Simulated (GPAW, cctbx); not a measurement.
# ZrAl3: deformation density and structure factors from DFT

Aim: compute the bonding part of the density of ZrAl3, find which reflections carry it, and see how it biases an ordinary refinement.

The structure was built from the Cu3Au structure type, with a starting volume within about 10 % of a database entry's, and then relaxed; it need not be the stable form. All numbers below are calculated.

## Step 1: Relax the structure

The density hangs on the geometry, so cell and atoms are relaxed first, with the symmetry held. The cutoff is set higher than for the density because stress converges slowly with plane waves.

Settings: GPAW 26.7.0, PBE, 570 eV, 5×5×5 k-points, Fermi–Dirac width 0.1 eV, BFGS to 0.03 eV/Å.

```text
cell
1.0
     4.118905167    0.000000000    0.000000000
     0.000000000    4.118905167    0.000000000
     0.000000000    0.000000000    4.118905167
Zr Al
1 3
Direct
0.000000000 0.000000000 0.000000000
0.000000000 0.500000000 0.500000000
0.500000000 0.000000000 0.500000000
0.500000000 0.500000000 0.000000000
```

```console
$ OMP_NUM_THREADS=1 mpirun -n 4 gpaw python run.py > gpaw.log
```

```text
BFGS:    0      -20.524465        0.088275
BFGS:    1      -20.524779        0.078007
BFGS:    2      -20.525646        0.001267
cell  4.1078 4.1078 4.1078  90.00 90.00 90.00
volume 69.313 A^3, largest force 0.000 eV/A, largest stress 0.01 GPa
```

After 2 steps the volume has changed by -0.8 % and the energy by -0.001 eV; the largest stress left is 0.01 GPa. It took 16 s on 4 cores of Arm Neoverse N1 (shared host), peak memory 0.69 GiB.

Relaxed structure: Pm-3m (no. 221), a = 4.1078 Å, b = 4.1078 Å, c = 4.1078 Å, α = 90.00°, β = 90.00°, γ = 90.00°.

| atom | mult. | x | y | z |
| --- | --- | --- | --- | --- |
| Zr1 | 1 | 0 | 0 | 0 |
| Al1 | 3 | 0 | 1/2 | 1/2 |

## Step 2: The all-electron density

X-rays see the whole electron density, so the PAW density is rebuilt with its core regions. Subtracting spherical free atoms from the same code cancels the cores and leaves the deformation density Δρ, the part due to bonding.

Settings: PBE, 450 eV, 6×6×6 k-points, Fermi–Dirac width 0.1 eV; primitive cell of 4 atoms.

```console
$ OMP_NUM_THREADS=1 mpirun -n 4 gpaw python run.py > gpaw.log
```

```text
|iter:   1|       0s |  -20.562119 | +0.04 |       |
|iter:   2|       0s |  -20.557451 | -1.60 | -1.13 |
|iter:   3|       1s |  -20.472314 | -1.55 | -1.15 |
...
|iter:   7|       3s |  -20.469371c| -5.65 | -3.36 |
|iter:   8|       3s |  -20.469370c| -6.78 | -3.93 |
|iter:   9|       3s |  -20.469370c| -7.87c| -4.85c|
```

```text
grid (42, 42, 42)  electrons 79.000  moved by bonding 0.677 e
deformation density beyond 0.5 A of the nuclei: max 0.050, min -0.117 e/A^3
atom        x       y       z   Voronoi charge  moment
Zr1    0.0000  0.0000  0.0000      0.024       0.00
Al2    0.0000  0.5000  0.5000     -0.008       0.00
Al3    0.5000  0.0000  0.5000     -0.008       0.00
Al4    0.5000  0.5000  0.0000     -0.008       0.00
mean inner potential of superposed free atoms 20.177 V
total magnetic moment 0.000 muB
```

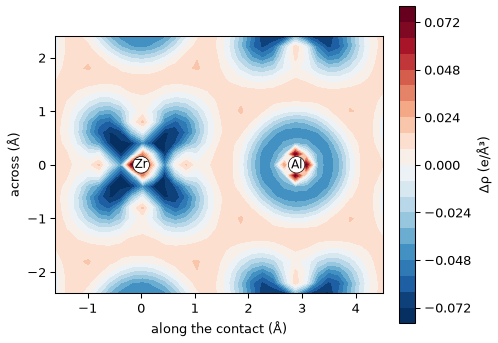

Deformation density in a plane through the shortest contact of the Zr atom at the origin; red gains electrons, blue loses them.

Hardly any net charge crosses the Voronoi midplanes, which need not mean no transfer: free-atom tails already reach into the neighbours' cells. Along the shortest contact from the Zr atom at the map's origin, Zr–Al at 2.90 Å, Δρ is +0.01 e/Å³ at the midpoint: little piles up between the atoms, as is usual in a metallic crystal, which this run finds. At the midpoints of other shortest contacts it is +0.02 (Al–Al, 2.90 Å) e/Å³. Point values carry grid noise of about 0.01 e/Å³. The run needed 9 iterations, 10 s.

## Step 3: Structure factors

The Fourier components of Δρ, added to those of the free atoms, give the static X-ray structure factors; the Mott–Bethe relation turns them into the Fourier components V of the potential that fast electrons feel.

```text
static structure factors of the conventional cell: F in electrons, V (Mott-Bethe) in volts
   h  k  l      d  |F| table  |F| free   |F| DFT   change   |V| free  |V| DFT  change %
   0  1  0  4.1078    24.501    24.513    24.626    0.114     2.775    2.649     -4.6
   0  1  1  2.9047    23.029    23.012    22.948   -0.064     2.225    2.261      1.6
   1  1  1  2.3716    57.867    57.847    57.570   -0.277     7.868    7.971      1.3
   0  2  0  2.0539    55.092    55.041    54.656   -0.385     6.684    6.791      1.6
   0  2  1  1.8371    20.041    20.037    20.076    0.039     1.554    1.545     -0.6
   1  2  1  1.6770    19.286    19.306    19.384    0.078     1.431    1.416     -1.0
   0  2  2  1.4523    47.572    47.537    47.621    0.085     4.388    4.377     -0.3
   1  2  2  1.3693    17.560    17.623    17.618   -0.005     1.163    1.163      0.1
   0  3  0  1.3693    17.560    17.623    17.529   -0.094     1.163    1.174      1.0
   0  3  1  1.2990    17.126    17.191    17.117   -0.074     1.094    1.103      0.8
   1  3  1  1.2385    43.652    43.621    43.674    0.053     3.589    3.583     -0.1
   2  2  2  1.1858    42.532    42.498    42.626    0.128     3.394    3.382     -0.4
   0  3  2  1.1393    16.111    16.161    16.132   -0.029     0.930    0.933      0.3
   1  3  2  1.0979    15.844    15.885    15.869   -0.015     0.886    0.887      0.1
```

The largest X-ray change is -0.39 e on 020, 0.7 % of |F|. For electrons V goes as (Z − F)/g², so a change of F counts against Z − F, which is small at low angle and wherever the atoms' terms cancel: |V| of 010 moves by -4.6 % (2.77 to 2.65 V) against +0.5 % in |F|. The last three rows still change by up to 0.13 e, so the effect has not died out in this range. The tabulated Hartree–Fock atoms differ from the free DFT atoms by up to 0.06 e, so the choice of reference atom matters too.

## Step 4: How cheap can the run be?

Cutoff and k-mesh: one is changed at a time, to find what the result needs.

| run | ΔF 020 (e) | ΔF 111 (e) | ΔF 222 (e) | q(Al) (e) | moved (e) | time |
| --- | --- | --- | --- | --- | --- | --- |
| 450 eV 6×6×6 | -0.385 | -0.277 | +0.128 | -0.008 | 0.677 | 10 s |
| 250 eV 6×6×6 | -0.387 | -0.279 | +0.130 | -0.009 | 0.673 | 9.9 s |
| 350 eV 6×6×6 | -0.385 | -0.277 | +0.128 | -0.008 | 0.675 | 17 s |
| 750 eV 6×6×6 | -0.385 | -0.277 | +0.128 | -0.008 | 0.680 | 24 s |
| 450 eV 2×2×2 | -0.432 | -0.129 | +0.139 | -0.005 | 0.707 | 8.8 s |
| 450 eV 3×3×3 | -0.355 | -0.300 | +0.114 | -0.008 | 0.640 | 9.2 s |

Within 0.01 e of the base on all three: 250 eV 6×6×6, 350 eV 6×6×6 and 750 eV 6×6×6. The largest error, 0.148 e, comes with 450 eV 2×2×2. Times are from shared hosts.

## Step 5: Refining ordinary atoms against data with bonding

Routine crystallography fits spherical atoms. To see the bias, intensities are simulated from tabulated atoms plus the DFT change ΔF, so that bonding alone can misfit (2324 reflections of the full sphere, merged to the counts below, to 0.5 Å, 1 % proportional noise plus counting noise, assumed isotropic U as listed, Δρ smeared by the mean U) and refined with cctbx over different ranges.

```csv
range,data,R1,GooF,U Zr1 (true 0.0063),U Al1 (true 0.0091),largest shift (Å),"Δρ max, min (e/Å³)"
all data,86,0.0026,1.22,0.0063,0.0091,0.0000,"0.13, -0.13"
"low resolution, d > 0.84",23,0.0030,1.65,0.0063,0.0090,0.0000,"0.06, -0.06"
"high order, d < 0.75",54,0.0020,0.94,0.0063,0.0091,0.0000,"0.08, -0.06"
"occupancies free, d > 0.7",38,0.0028,1.49,0.0063,0.0090,0.0000,"0.07, -0.08"
```

With all data GooF is 1.22, diluted by the many high-angle data; the misfit shows at low resolution; the top residual peak, near noise level, lies 1.77 Å from Al and 1.77 Å from Al. No U is off by more than 3 s.u. at low resolution. Symmetry fixes every coordinate, so the shifts are zero by construction. With Zr1 held at 1 and the scale free, the other occupancies refine to Al1 0.998(0.003), within three s.u. of full.

## Step 6: Answer

Bonding moves 0.68 e in the primitive cell of ZrAl3 and changes the structure factors of the conventional cell in the table above by at most 0.39 e (020, 0.7 %). The shortest bond, Zr–Al, has Δρ = +0.01 e/Å³ at its midpoint, with no localised bond charge. Within 0.01 e of the base on all three: 250 eV 6×6×6, 350 eV 6×6×6 and 750 eV 6×6×6. The largest error, 0.148 e, comes with 450 eV 2×2×2. With all data GooF is 1.22, diluted by the many high-angle data. Limits: static density, frozen cores, no spin–orbit coupling.

[Outputs are excerpts: Python notices, other lines and further rows are left out; steps that failed or that the build refused (PBEsol, TPSS) are not shown.]

[Logs are printed without paths, hosts, clocks, repeated set-up lines and the standing remarks that a program may print on its own settings, such as how far it seeks lower states.]
